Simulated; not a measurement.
## Electronic structure of B2FH5Si (SMILES BB[SiH2]F) in real space

```yaml
atoms:
  - { symbol: B, position_ang: [-0.7761, 1.0974, -1.1537] }
  - { symbol: B, position_ang: [0.4406, 0.6807, -0.1794] }
  - { symbol: Si, position_ang: [0.4259, -1.0378, 0.8858] }
  - { symbol: F, position_ang: [-1.0038, -1.9688, 0.6286] }
  - { symbol: H, position_ang: [-0.8296, 0.7608, -2.3153] }
  - { symbol: H, position_ang: [-1.7294, 1.7283, -0.7532] }
  - { symbol: H, position_ang: [1.4452, 1.3278, 0.0095] }
  - { symbol: H, position_ang: [1.6107, -1.9046, 0.4871] }
  - { symbol: H, position_ang: [0.5051, -0.7300, 2.3734] }
```

The calculation used RKS PBE-D4/6-31G.

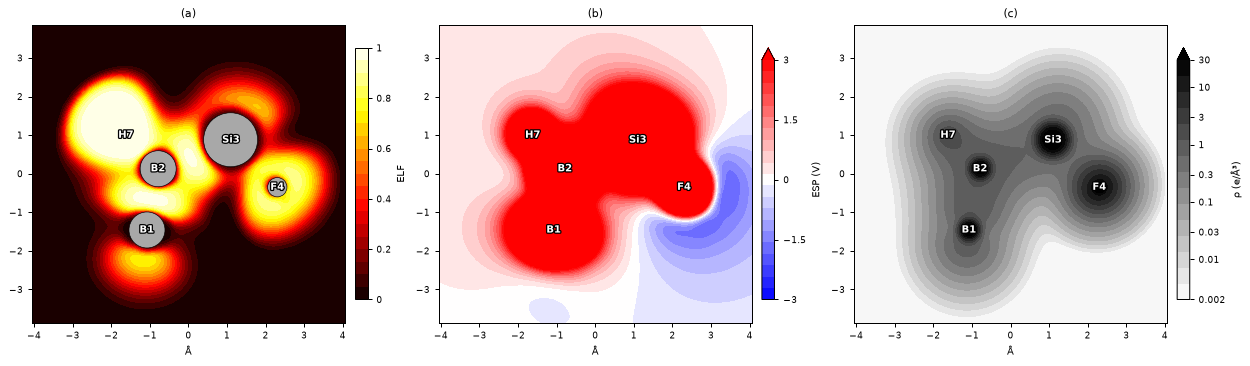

Figure 1. (a) ELF; (b) electrostatic potential; (c) electron density on the plane of atoms B2, Si3 and F4. Grey discs cover the atomic cores in the ELF map.

**What do the fields say about this system?**

- Atoms in the plane: B, Si, F and H.
- B–B (1.61 Å): the density is about 1.2 e/Å³ at the midpoint; the ELF peaks at about 1 between the atoms (localised, covalent bonding).
- Si–F (1.73 Å): ρ at the midpoint is about 0.74 e/Å³; the ELF peaks at about 0.80 in the valence shell of F, 0.6 Å from its nucleus, and is about 0.50 at the midpoint.
- Si–B (2.02 Å): ρ is about 0.68 e/Å³ halfway; the ELF peaks at about 0.95 between the atoms, as expected for a covalent bond.
- B–H (1.21 Å): the density is about 1.1 e/Å³ at the midpoint; the ELF climbs to about 1 towards the hydrogen, as it does in any bond to H (a covalent bond by its length).
- The ELF also peaks beside F4, away from the bonds: lone-pair regions.
- In this plane, outside the dense part of the molecule, the potential is most negative (−1.9 V) near F4.

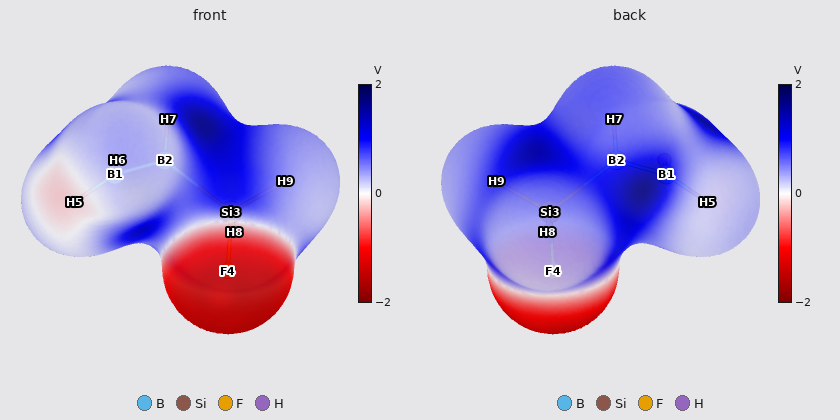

Figure 2. The molecular electrostatic potential painted on the density surface at 0.002 e/bohr³, seen from the front and from behind; the colour scale runs from red (negative) to blue (positive).

**Describe the electrostatic potential map.**

The most negative region (about −1.5 V, or −35 kcal/mol for a unit charge) lies over F4, the most positive (about +1.6 V, or +37 kcal/mol for a unit charge) over B2.

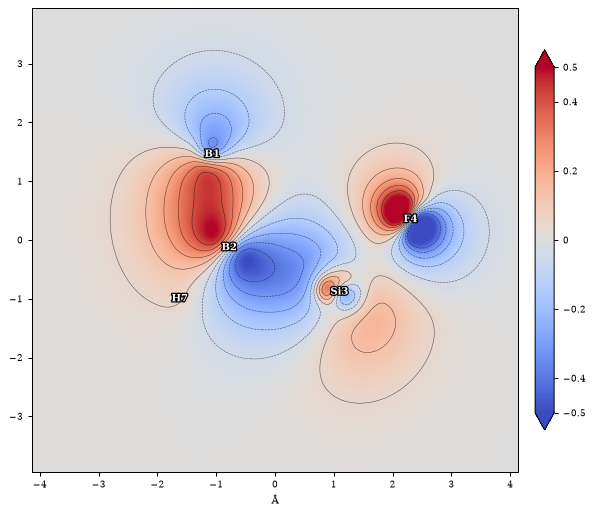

Figure 3. The HOMO on the plane of atoms B1, B2 and H7 (values in Å⁻³ᐟ²; the overall sign is arbitrary).

**Describe this orbital and give its energy.**

Its weight (Hirshfeld) is mainly on B2 (about 30 %), Si3 (about 20 %), B1 (about 20 %) and F4 (about 15 %). Its energy is −6.93 eV.

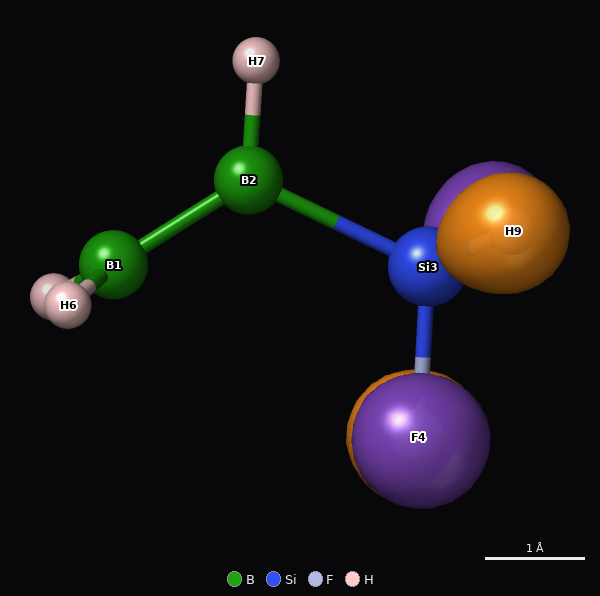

Figure 4. The HOMO−1 at ±0.2 Å⁻³ᐟ² (orange and purple are the two phases), seen across its widest extent.

**What is the character of this orbital?**

By Hirshfeld shares it lies mainly on F4 (about 60 %), Si3 (about 15 %), H8 (about 10 %) and H9 (about 10 %). Its energy is −7.85 eV.

The PBE-D4/6-31G relaxation behind this (9 atoms in its input) took 32 s on one thread of Intel Xeon Platinum 8259CL (Skylake/Cascade Lake), with a peak memory of 0.15 GiB. The command was `dft run input.yaml --threads 1 --pin off --max-ram 2048MiB --backend cpu --events-out ev --progress --plain --runs-dir out`. The host was shared, so the time is rough. The program was a development build.
